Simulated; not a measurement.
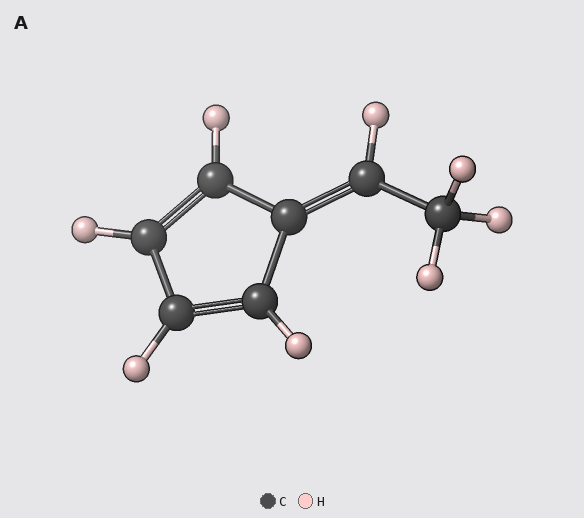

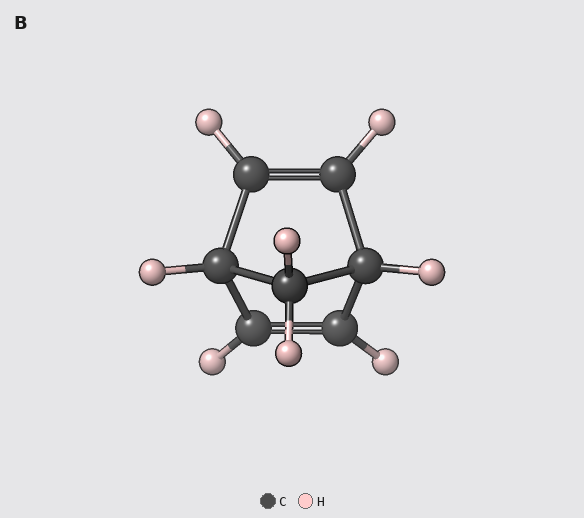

2 stationary structures of one formula. Geometries: PBE0-D4/def2-TZVP. Electronic energies: CCSD(T)/CBS (MP2 limit from def2-TZVPP and def2-QZVPP plus CCSD(T) − MP2), without zero-point energy.

Question: How are they related?

Answer: They are constitutional isomers of C7H8: A `CC=C1C=CC=C1`, B `C1=C[C@H]2C=C[C@@H]1C2`.

Question: Which structure is the most stable?

Answer: A is lowest (a minimum); B lies 0.577 eV above it (a minimum).

Give E(B) − E(A) in eV at these levels too: B2PLYP (frozen core)/def2-TZVPP; ωB97M-V/def2-TZVPP; ωB97X-V/def2-TZVPP; RHF-MP2 (frozen core)/def2-QZVPP; RHF-CCSD(T) (frozen core)/def2-SVP; ωB97M-V/def2-QZVPP; B3LYP-D4/def2-TZVPP; CCSD(T)/CBS (MP2 limit from def2-TZVPP and def2-QZVPP plus CCSD(T) − MP2).

```json
{"level": "B2PLYP (frozen core)/def2-TZVPP", "E(B) − E(A) (eV)": "+0.841"}
{"level": "ωB97M-V/def2-TZVPP", "E(B) − E(A) (eV)": "+0.566"}
{"level": "ωB97X-V/def2-TZVPP", "E(B) − E(A) (eV)": "+0.508"}
{"level": "RHF-MP2 (frozen core)/def2-QZVPP", "E(B) − E(A) (eV)": "+0.514"}
{"level": "RHF-CCSD(T) (frozen core)/def2-SVP", "E(B) − E(A) (eV)": "+0.509"}
{"level": "ωB97M-V/def2-QZVPP", "E(B) − E(A) (eV)": "+0.569"}
{"level": "B3LYP-D4/def2-TZVPP", "E(B) − E(A) (eV)": "+0.946"}
{"level": "CCSD(T)/CBS (MP2 limit from def2-TZVPP and def2-QZVPP plus CCSD(T) − MP2)", "E(B) − E(A) (eV)": "+0.577"}
```

Time and hardware: 14 of the runs behind this (inputs of 15 atoms) needed 3.2 to 8 s of wall time each (median 5.5 s), on one NVIDIA H100 GPU, with 2 threads of AMD EPYC 7R13. Among them: B3LYP-D4/def2-TZVPP single point (2 runs), 3.2 to 4.9 s each; MP2/def2-QZVPP single point (2 runs), 8 s each. Each time covers all that its run computed. The hosts and some GPUs were shared, so the times are rough. The program was a development build.
